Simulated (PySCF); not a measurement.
**H2CO (formaldehyde) at CCSDTQ/STO-3G**

What is the energy change on altering one bond length of H2CO (formaldehyde) at CCSDTQ/STO-3G? Input form: a Python script.

The calculation is run with PySCF 2.14.0.

6 further runs of the same task are left out: 6 set aside as unsound or not needed.

### 1 Starting point

H2CO: 4 atoms, total charge 0, spin state singlet. SMILES: `C=O`. Geometry: relaxed at PBE0-D4/def2-TZVP.

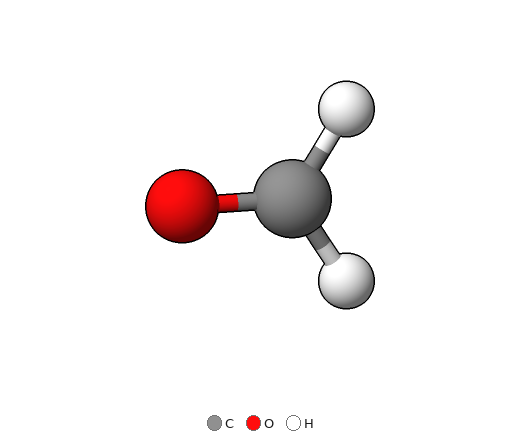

The structure, seen from a chosen angle (carbon grey, oxygen red, hydrogen white).

### 2 A single-point energy at CCSDTQ/STO-3G

File run.py:

```python
# C=O
from pyscf import gto, cc

mol = gto.M(
    atom='C -0.002800 -0.002200 -0.003300; O 0.692000 0.544400 0.801300; H -0.544800 0.559700 -0.790500; H -0.144300 -1.101900 -0.007500',
    charge=0,
    spin=0,
    max_memory=1860,
    basis='sto-3g',
    verbose=4,
)

myscf = mol.RHF()
myscf.conv_tol = 1e-10
myscf.kernel()
if not myscf.converged:
    myscf = myscf.newton().run(myscf.mo_coeff, myscf.mo_occ)

mycc = cc.CCSDTQ(myscf, frozen=2)
mycc.kernel()
e_tot = mycc.e_tot
print('E = %.10f Eh' % e_tot)
```

Run with:

```console
$ OMP_NUM_THREADS=1 python run.py
```

What it wrote:

```text
PySCF version 2.14.0

[INPUT] num. atoms = 4
[INPUT] num. electrons = 16
[INPUT] charge = 0
[INPUT] spin (= nelec alpha-beta = 2S) = 0
[INPUT] symmetry False subgroup None
[INPUT] Mole.unit = angstrom
[INPUT] Symbol           X                Y                Z      unit          X                Y                Z       unit  Magmom
[INPUT]  1 C     -0.002800000000  -0.002200000000  -0.003300000000 AA   -0.005291233149  -0.004157397474  -0.006236096211 Bohr   0.0
[INPUT]  2 O      0.692000000000   0.544400000000   0.801300000000 AA    1.307690478199   1.028766902213   1.514237543614 Bohr   0.0
[INPUT]  3 H     -0.544800000000   0.559700000000  -0.790500000000 AA   -1.029522792663   1.057679711919  -1.493828501469 Bohr   0.0
[INPUT]  4 H     -0.144300000000  -1.101900000000  -0.007500000000 AA   -0.272687479775  -2.082289216658  -0.014172945934 Bohr   0.0

[... 44 lines left out ...]
converged SCF energy = -112.353177641695
[... 16 lines left out ...]
WARN: A large `blksize` is being used, which may cause large memory consumption
[... 10 lines left out ...]
Init t2, MP2 energy = -112.467612850460  E_corr(MP2) -0.114435208766
[... 15 lines left out ...]
RCCSDTQ converged
[... 3 lines left out ...]
E = -112.4952405902 Eh
```

Wall time 3.3 s (1 thread of Arm Neoverse V2, shared host); peak memory 0.12 GiB.

### 3 The distorted shape, same level

File job.py:

```python
from pyscf import gto, cc

molecule = gto.M(
    atom='''
C    0.025496   0.217711  -0.002460
O    0.720296   0.764311   0.802140
H   -0.516504   0.779611  -0.789660
H   -0.144300  -1.101900  -0.007500
''',
    max_memory=1860,
    basis='sto-3g',
    verbose=3,
    charge=0,
)

mf = molecule.RHF()
mf.conv_tol = 1e-10
mf.kernel()
if not mf.converged:
    mf = mf.newton().run(mf.mo_coeff, mf.mo_occ)

mycc = cc.CCSDTQ(mf, frozen=2)
mycc.kernel()
energy = mycc.e_tot
print('E = %.10f Eh' % energy)
```

Run with:

```console
$ OMP_NUM_THREADS=1 python job.py
```

What it wrote:

```text
converged SCF energy = -112.323756559179
_make_eris_incore_RCCSDTQ

WARN: A large `blksize` is being used, which may cause large memory consumption
      for storing contraction intermediates. If memory is sufficient, consider using
      `pyscf.cc.rccsdtq_highm.RCCSDTQ` instead.

RCCSDTQ converged
E(RCCSDTQ) = -112.4784346054848   E_corr = -0.1546780463054041
E_corr(same-spin) = -0.0182209005861449
E_corr(oppo-spin) = -0.136457145719259
E = -112.4784346055 Eh
```

Run time: 3.3 s. Hardware: 1 thread of Arm Neoverse V2, shared host; peak memory 0.12 GiB.

### 4 What came out

Level: CCSDTQ/STO-3G, 2 core orbitals frozen.

| quantity | value |
| --- | --- |
| first shape: total energy | -112.49524 Eh |
| first shape: dipole moment (Hartree–Fock density) | 1.50 D |
| first shape: HOMO energy (Hartree–Fock orbitals) | -9.58 eV |
| first shape: LUMO energy (Hartree–Fock orbitals) | 7.91 eV |
| first shape: HOMO–LUMO gap (Hartree–Fock orbitals) | 17.49 eV |
| first shape: correlation energy (2 core orbitals frozen) | -142.1 mEh |
| first shape: T1 diagnostic | 0.008 |
| distorted shape: total energy | -112.47843 Eh |
| distorted shape: dipole moment (Hartree–Fock density) | 1.50 D |
| distorted shape: HOMO energy (Hartree–Fock orbitals) | -9.17 eV |
| distorted shape: LUMO energy (Hartree–Fock orbitals) | 7.94 eV |
| distorted shape: HOMO–LUMO gap (Hartree–Fock orbitals) | 17.12 eV |
| distorted shape: correlation energy (2 core orbitals frozen) | -154.7 mEh |
| distorted shape: T1 diagnostic | 0.011 |
| energy change with the C1–H4 bond stretched from 1.109 to 1.330 Å | 0.457 eV |

What this shows: With the C1–H4 bond stretched from 1.109 to 1.330 Å the energy rises by 0.46 eV (44.1 kJ/mol). The first shape isn't relaxed at this level, so the change isn't measured from a minimum. The minimal basis adds a large error of its own. Mulliken charges (first shape) of the mean-field density run from -0.20 on O2 to +0.09 on C1. Mulliken charges (distorted shape) of the mean-field density run from -0.20 on O2 to +0.12 on C1.
